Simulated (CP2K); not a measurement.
# CH3FMg (MgMeF): GFN1-xTB

What is the energy difference between two shapes of CH3FMg (MgMeF) at GFN1-xTB? 

The results are computed with CP2K 2026.2.

3 further runs of the same task are left out: 3 set aside as unsound or not needed.

## 1. The system as given

CH3FMg has 6 atoms, charge 0, and is taken as a singlet. SMILES: `[CH3][Mg][F]`. The shape comes from GFN1-xTB, which is rough for such elements, and wasn't checked as a minimum.

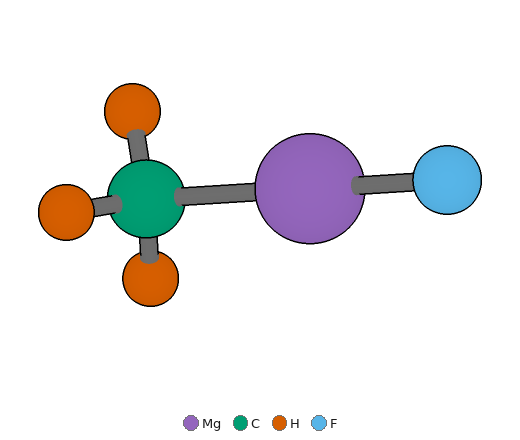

The structure, seen from a chosen angle (magnesium purple, carbon teal, hydrogen orange, fluorine blue).

## 2. Energy and forces at GFN1-xTB

Contents of gas.inp:

```
&global
    project_name gas
    run_type ENERGY_FORCE
    print_level MEDIUM
&end global

&force_eval
    method QS
    &dft
        charge 0
        multiplicity 1
        &qs
            method XTB
            eps_default 1.0E-10
            &xtb
                gfn_type TBLITE
                &tblite
                    method GFN1
                &end tblite
                check_atomic_charges F
            &end xtb
        &end qs
        &poisson
            periodic NONE
            poisson_solver ANALYTIC
        &end poisson
        &scf
            scf_guess ATOMIC
            eps_scf 1.0E-06
            max_scf 150
            added_mos 4
            &diagonalization
                algorithm STANDARD
            &end diagonalization
            &mixing
                method DIRECT_P_MIXING
                alpha 0.4
            &end mixing
            &smear ON
                method FERMI_DIRAC
                electronic_temperature [K] 300
            &end smear
        &end scf
        &print
            &moments
                periodic F
                reference COM
                max_moment 1
            &end moments
            &mo ON
                energies T
                occupation_numbers T
                ndigits 6
                &each
                    qs_scf 0
                &end each
                add_last NUMERIC
            &end mo
            &hirshfeld OFF
            &end hirshfeld
        &end print
    &end dft
    &subsys
        &cell
            abc [angstrom] 17.6 17.8 20.1
            periodic NONE
        &end cell
        &coord
            UNIT bohr
            Mg    -0.0333159     0.0051778    -2.3653135
            C      0.0035716    -0.0032692     1.4729659
            H     -0.8167396     1.7421952     2.1842777
            H      1.9407676    -0.1607968     2.1448203
            H     -1.0857044    -1.5978579     2.1789865
            F     -0.0085794     0.0145698    -5.6157180
        &end coord
        &topology
            &center_coordinates
            &end center_coordinates
        &end topology
    &end subsys
    &print
        &forces ON
        &end forces
    &end print
&end force_eval
```

Run with:

```console
$ OMP_NUM_THREADS=1 cp2k.psmp -i gas.inp -o gas.out
```

Output:

```text
CP2K| version string:                                       CP2K version 2026.2
[...]
 GLOBAL| Method name                                                        CP2K
[...]
 GLOBAL| Run type                                                   ENERGY_FORCE
[...]
                             - Atoms:                                          6
[...]
                             - Spherical basis functions:                     18
[...]
 Number of electrons:                                                         16
[...]
  *** SCF run converged in    19 steps ***
[...]
  Fermi energy:                                                -0.33718005927777
[...]
 TB_DIPOLE| Moment [Debye]         -0.03095117      -0.01197819       4.10979920
 TB_DIPOLE| Derivative [a.u.]       0.00000000       0.00000000       0.00000000
[...]
 ENERGY| Total FORCE_EVAL ( QS ) energy [hartree]             -9.575583911841203
 FORCES| Atomic forces [hartree/bohr]
 FORCES|   Atom     x               y               z               |f|
 FORCES|      1  4.04846947E-05  1.43415564E-05 -4.50896223E-05   6.22717013E-05
 FORCES|      2  1.24447861E-04 -1.84275608E-04 -2.93950352E-05   2.24296317E-04
 FORCES|      3 -1.49092037E-04  2.55307818E-04  5.02869154E-05   2.99898802E-04
 FORCES|      4  1.25107442E-04  7.89619657E-06 -1.82345502E-05   1.26675652E-04
 FORCES|      5 -1.15237436E-04 -9.02662203E-05  9.91117399E-07   1.46385244E-04
 FORCES|      6 -2.57105245E-05 -3.00374324E-06  4.14411749E-05   4.88612783E-05
 FORCES| Sum     1.51517254E-17 -2.28804775E-17  5.55179275E-17
 FORCES| Total atomic force                                       6.19300517E-17
[...]
```

Wall time 0.24 s (1 thread of Arm Neoverse V2, shared host).

## 3. The distorted shape

Contents of job.inp:

```
&GLOBAL
 PROJECT job
 RUN_TYPE ENERGY_FORCE
 PRINT_LEVEL MEDIUM
&END

&FORCE_EVAL
 METHOD QUICKSTEP
 &DFT
  CHARGE 0
  MULTIPLICITY 1
  &QS
   METHOD XTB
   EPS_DEFAULT 1.0E-10
   &XTB
    GFN_TYPE TBLITE
    &TBLITE
     METHOD GFN1
    &END
    CHECK_ATOMIC_CHARGES F
   &END
  &END
  &POISSON
   PERIODIC NONE
   POISSON_SOLVER ANALYTIC
  &END
  &SCF
   SCF_GUESS ATOMIC
   EPS_SCF 1.0E-06
   MAX_SCF 150
   ADDED_MOS 4
   &DIAGONALIZATION
    ALGORITHM STANDARD
   &END
   &MIXING
    METHOD DIRECT_P_MIXING
    ALPHA 0.4
   &END
   &SMEAR ON
    METHOD FERMI_DIRAC
    ELECTRONIC_TEMPERATURE [K] 300
   &END
  &END
  &PRINT
   &MOMENTS
    PERIODIC F
    REFERENCE COM
    MAX_MOMENT 1
   &END
   &MO ON
    ENERGIES T
    OCCUPATION_NUMBERS T
    NDIGITS 6
    &EACH
     QS_SCF 0
    &END
    ADD_LAST NUMERIC
   &END
   &HIRSHFELD OFF
   &END
  &END
 &END
 &SUBSYS
  &CELL
   ABC [angstrom] 17.6 17.7 20.1
   PERIODIC NONE
  &END
  &COORD
   UNIT bohr
   Mg    -0.0113799     0.0701882    -2.3605268
   C      0.0321046     0.0359596     1.4194961
   H     -0.8036986     1.7445404     2.1587816
   H      1.9283408    -0.1694612     2.1691732
   H     -1.0638988    -1.5487213     2.1244037
   F     -0.0466139     0.0443349    -5.5747506
  &END
  &TOPOLOGY
   &CENTER_COORDINATES
   &END
  &END
 &END
 &PRINT
  &FORCES ON
  &END
 &END
&END
```

Run with:

```console
$ OMP_NUM_THREADS=1 cp2k.psmp job.inp > job.out
```

Output:

```text
CP2K| version string:                                       CP2K version 2026.2
[...]
 GLOBAL| Method name                                                        CP2K
[...]
 GLOBAL| Run type                                                   ENERGY_FORCE
[...]
                             - Atoms:                                          6
[...]
                             - Spherical basis functions:                     18
[...]
 Number of electrons:                                                         16
[...]
  *** SCF run converged in    19 steps ***
[...]
  Fermi energy:                                                -0.33246868632181
[...]
 TB_DIPOLE| Moment [Debye]          0.03876641       0.02836666       4.04856263
 TB_DIPOLE| Derivative [a.u.]       0.00000000       0.00000000       0.00000000
[...]
 ENERGY| Total FORCE_EVAL ( QS ) energy [hartree]             -9.575141005203051
 FORCES| Atomic forces [hartree/bohr]
 FORCES|   Atom     x               y               z               |f|
 FORCES|      1  5.30746803E-04 -6.47202706E-05 -3.60204357E-04   6.44692222E-04
 FORCES|      2 -2.14143673E-04 -4.79782264E-03  4.90346255E-03   6.86359269E-03
 FORCES|      3 -1.21291870E-03  5.82043295E-03  1.37958215E-03   6.10343006E-03
 FORCES|      4  3.66214985E-03  1.73695691E-03 -7.43052419E-04   4.12073873E-03
 FORCES|      5 -2.65029575E-03 -2.70182722E-03 -9.05396767E-04   3.89148830E-03
 FORCES|      6 -1.15538529E-04  6.98026560E-06 -4.27439116E-03   4.27595810E-03
 FORCES| Sum     2.17789111E-17  5.33207240E-17 -3.20923843E-17
 FORCES| Total atomic force                                       6.59343743E-17
[...]
```

Run time: 0.24 s. Hardware: 1 thread of Arm Neoverse V2, shared host.

## 4. Outcome

Level: GFN1-xTB.

| quantity | value |
| --- | --- |
| first shape: total energy | -9.57558 Eh |
| first shape: dipole moment (from atomic charges alone) | 4.11 D |
| first shape: HOMO energy | -11.86 eV |
| first shape: LUMO energy | -8.28 eV |
| first shape: HOMO–LUMO gap | 3.58 eV |
| first shape: largest force on an atom | 0.015 eV/Å |
| distorted shape: total energy | -9.57514 Eh |
| distorted shape: dipole moment (from atomic charges alone) | 4.05 D |
| distorted shape: HOMO energy | -11.89 eV |
| distorted shape: LUMO energy | -8.15 eV |
| distorted shape: HOMO–LUMO gap | 3.74 eV |
| distorted shape: largest force on an atom | 0.353 eV/Å |
| energy change with the atoms displaced | 0.012 eV |

In words: With the atoms displaced the energy rises by 0.01 eV (0.3 kcal/mol). The dipole (first shape) comes from point charges on the atoms alone, without atomic dipoles, so it is partial. The dipole (distorted shape) comes from point charges on the atoms alone, without atomic dipoles, so it is partial.
